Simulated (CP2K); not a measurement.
# CH3AlF2O (SMILES C[O][Al]([F])[F]): AM1

Aim: the vertical ionisation energy of CH3AlF2O at AM1, from 2 runs. 

Program for the calculation: CP2K 2026.2.

9 further runs of the same task are left out: 6 that didn't finish, 3 set aside as unsound or not needed. Runs told in other sessions of the task aren't counted.

## 1. The molecule

The species is CH3AlF2O (8 atoms), meant as a singlet with charge 0. As SMILES, `C[O][Al]([F])[F]`. The coordinates come from a PBE0-D4/def2-TZVP relaxation.

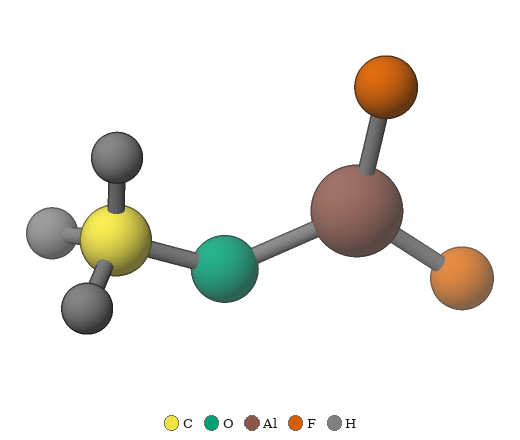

The structure, seen from a chosen angle (carbon yellow, oxygen teal, aluminium brown, fluorine orange, hydrogen grey).

## 2. A single-point energy at AM1

qs.inp reads:

```
&GLOBAL
   PROJECT qs
   RUN_TYPE ENERGY
   PRINT_LEVEL MEDIUM
&END GLOBAL

&FORCE_EVAL
   METHOD QUICKSTEP
   &DFT
      CHARGE 0
      MULTIPLICITY 1
      &QS
         METHOD AM1
         EPS_DEFAULT 1.0E-10
         &SE
            &COULOMB
               CUTOFF [angstrom] 50
               RC_RANGE [angstrom] 0
            &END COULOMB
            &EXCHANGE
               CUTOFF [angstrom] 50
               RC_RANGE [angstrom] 0
            &END EXCHANGE
         &END SE
      &END QS
      &POISSON
         PERIODIC NONE
         POISSON_SOLVER ANALYTIC
      &END POISSON
      &SCF
         SCF_GUESS ATOMIC
         EPS_SCF 1.0E-06
         MAX_SCF 30
         &OT ON
            MINIMIZER DIIS
            PRECONDITIONER FULL_SINGLE_INVERSE
         &END OT
         &OUTER_SCF
            EPS_SCF 1.0E-06
            MAX_SCF 10
         &END OUTER_SCF
      &END SCF
      &PRINT
         &MOMENTS
            PERIODIC F
            REFERENCE COM
            MAX_MOMENT 1
         &END MOMENTS
         &MO_CUBES
            NLUMO 5
            NHOMO -1
            WRITE_CUBE F
         &END MO_CUBES
         &HIRSHFELD OFF
         &END HIRSHFELD
      &END PRINT
   &END DFT
   &SUBSYS
      &CELL
         ABC [angstrom] 12.7 14.1 13.8
         PERIODIC NONE
      &END CELL
      &COORD
         C      5.916400     8.487600     7.741600
         O      5.695600     7.270600     7.082700
         Al     6.383000     6.430600     5.824800
         F      5.762800     4.984200     5.385600
         F      7.675700     7.005700     4.998300
         H      6.765000     9.041100     7.325300
         H      6.112600     8.302600     8.801700
         H      5.024300     9.115800     7.664900
      &END COORD
   &END SUBSYS
&END FORCE_EVAL
```

Run with:

```sh
$ OMP_NUM_THREADS=1 cp2k.psmp -i qs.inp > qs.out 2>&1
```

The program printed:

```text
CP2K| version string:                                       CP2K version 2026.2
[...]
 GLOBAL| Method name                                                        CP2K
[...]
 GLOBAL| Run type                                                         ENERGY
[...]
                             - Atoms:                                          8
[...]
                             - Spherical basis functions:                     23
[...]
 Number of electrons:                                                         30
[...]
     1 OT DIIS     0.80E-01    0.0     0.41615505       -50.3483849943 -5.03E+01
[...]
    14 OT DIIS     0.80E-01    0.0     0.00000061       -55.6604961867 -7.88E-11
  *** SCF run converged in    14 steps ***
  Core-core repulsion energy [eV]:                           1958.38808152930505
  Core Hamiltonian energy [eV]:                             -2552.07124545294892
  Two-electron integral energy [eV]:                        -1841.83192691591194
  Electronic energy [eV]:                                   -3472.98720891090534
  Total energy [eV]:                                        -1514.59912738160006
  Atomic reference energy [eV]:                              1503.96316690756703
  Heat of formation [kcal/mol]:                              -245.27109468240764
[...]
 SE_DIPOLE| Moment [Debye]         -0.08257155      -1.61156418      -1.07238224
 SE_DIPOLE| Derivative [a.u.]       0.00000000       0.00000000       0.00000000
 *** WARNING in qs_scf_post_se.F:140 :: Printing of MO cube files not ***
 *** implemented for Semi-Empirical method.                           ***
 ENERGY| Total FORCE_EVAL ( QS ) energy [hartree]            -55.660496186660254
[...]
```

Wall time 0.44 s (1 thread of Arm Neoverse V2, shared host).

## 3. The doublet cation

calc.inp reads:

```
&GLOBAL
    PROJECT_NAME calc
    RUN_TYPE ENERGY
    PRINT_LEVEL MEDIUM
&END GLOBAL

&FORCE_EVAL
    METHOD Quickstep
    &DFT
        CHARGE 1
        MULTIPLICITY 2
        UKS T
        ! Quickstep
        &QS
            METHOD AM1
            EPS_DEFAULT 1.0E-10
            &SE
                &COULOMB
                    CUTOFF [angstrom] 50
                    RC_RANGE [angstrom] 0
                &END COULOMB
                &EXCHANGE
                    CUTOFF [angstrom] 50
                    RC_RANGE [angstrom] 0
                &END EXCHANGE
            &END SE
        &END QS
        &POISSON
            PERIODIC NONE
            POISSON_SOLVER ANALYTIC
        &END POISSON
        &SCF
            SCF_GUESS ATOMIC
            EPS_SCF 1.0E-06
            MAX_SCF 30
            &OT
                MINIMIZER DIIS
                PRECONDITIONER FULL_SINGLE_INVERSE
            &END OT
            &OUTER_SCF
                EPS_SCF 1.0E-06
                MAX_SCF 10
            &END OUTER_SCF
        &END SCF
        &PRINT
            &MOMENTS
                PERIODIC F
                REFERENCE COM
                MAX_MOMENT 1
            &END MOMENTS
            &MO_CUBES
                NLUMO 5
                NHOMO -1
                WRITE_CUBE F
            &END MO_CUBES
            &HIRSHFELD OFF
            &END HIRSHFELD
        &END PRINT
    &END DFT
    &SUBSYS
        ! box in angstrom
        &CELL
            ABC 12.7 14.1 13.8
            PERIODIC NONE
        &END CELL
        &COORD
            C      5.916400     8.487600     7.741600
            O      5.695600     7.270600     7.082700
            Al     6.383000     6.430600     5.824800
            F      5.762800     4.984200     5.385600
            F      7.675700     7.005700     4.998300
            H      6.765000     9.041100     7.325300
            H      6.112600     8.302600     8.801700
            H      5.024300     9.115800     7.664900
        &END COORD
    &END SUBSYS
&END FORCE_EVAL
```

Run with:

```sh
$ OMP_NUM_THREADS=1 cp2k.psmp -i calc.inp > calc.out 2>&1
```

The program printed:

```text
CP2K| version string:                                       CP2K version 2026.2
[...]
 GLOBAL| Method name                                                        CP2K
[...]
 GLOBAL| Run type                                                         ENERGY
[...]
                             - Atoms:                                          8
[...]
                             - Spherical basis functions:                     23
[...]
 Number of electrons:                                                         15
[...]
     1 OT DIIS     0.80E-01    0.0     0.22433794       -49.9676433617 -5.00E+01
[...]
     4 OT DIIS     0.80E-01    0.0     0.00000094       -55.2763590832 -6.75E-10
  *** SCF run converged in     4 steps ***
  Core-core repulsion energy [eV]:                           1958.38808152930505
  Core Hamiltonian energy [eV]:                             -2504.33328919114319
  Two-electron integral energy [eV]:                        -1916.40203508690547
  Electronic energy [eV]:                                   -3462.53430673459570
  Total energy [eV]:                                        -1504.14622520529065
  Atomic reference energy [eV]:                              1503.96316690756703
  Heat of formation [kcal/mol]:                                -4.22142496514239
[...]
 SE_DIPOLE| Moment [Debye]          1.78357678      -5.54238562      -5.66794351
 SE_DIPOLE| Derivative [a.u.]       0.00000000       0.00000000       0.00000000
 *** WARNING in qs_scf_post_se.F:140 :: Printing of MO cube files not ***
 *** implemented for Semi-Empirical method.                           ***
 ENERGY| Total FORCE_EVAL ( QS ) energy [hartree]            -55.276359083181376
[...]
```

Run time: 1.5 s. Hardware: 1 thread of Arm Neoverse V2, shared host.

## 4. Outcome

Level: AM1.

```
                                          quantity            value
                    singlet CH3AlF2O: total energy     -55.66050 Eh
                   singlet CH3AlF2O: dipole moment           1.94 D
               singlet CH3AlF2O: heat of formation  -245.3 kcal/mol
                      doublet cation: total energy     -55.27636 Eh
                 doublet cation: heat of formation    -4.2 kcal/mol
vertical ionisation energy (to the doublet cation)        10.453 eV
```

In words: The vertical ionisation energy comes to 10.45 eV (1009 kJ/mol).
